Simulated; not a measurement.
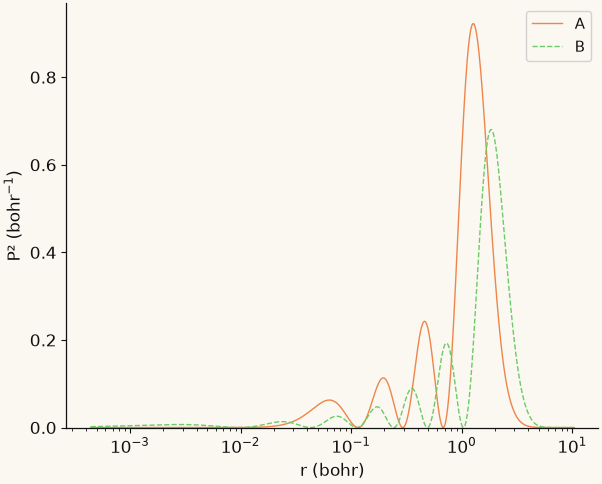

System: the neutral flerovium atom, configuration [Rn] 5f14 6d8 7s2 7p4 (high spin). Computed with the in-house radial solver: scalar-relativistic Kohn-Sham, SCAN, spin-polarised, spherical densities, finite nucleus.

```
Z 114
configuration [Rn] 5f14 6d8 7s2 7p4
relativity scalar-relativistic
functional scan,scan
spin polarised
nucleus finite rms 6.1036 fm
c 137.035999084
```

Launched within a batch that task.json describes:
```bash
python run_ks.py task.json out
```

The plot shows the radial probability densities P² of 7s up and 6d up.

> Which curve belongs to which orbital?

A is 6d up; B is 7s up. 6d up: outer maximum at 1.27 bohr, ⟨r⟩ = 1.48 bohr, 3 nodes, eigenvalue −24.5 eV; 7s up: outer maximum at 1.84 bohr, ⟨r⟩ = 2.10 bohr, 6 nodes, eigenvalue −20.4 eV.

Run time: the run behind this took 0.65 s of wall time on one thread (processor not recorded).
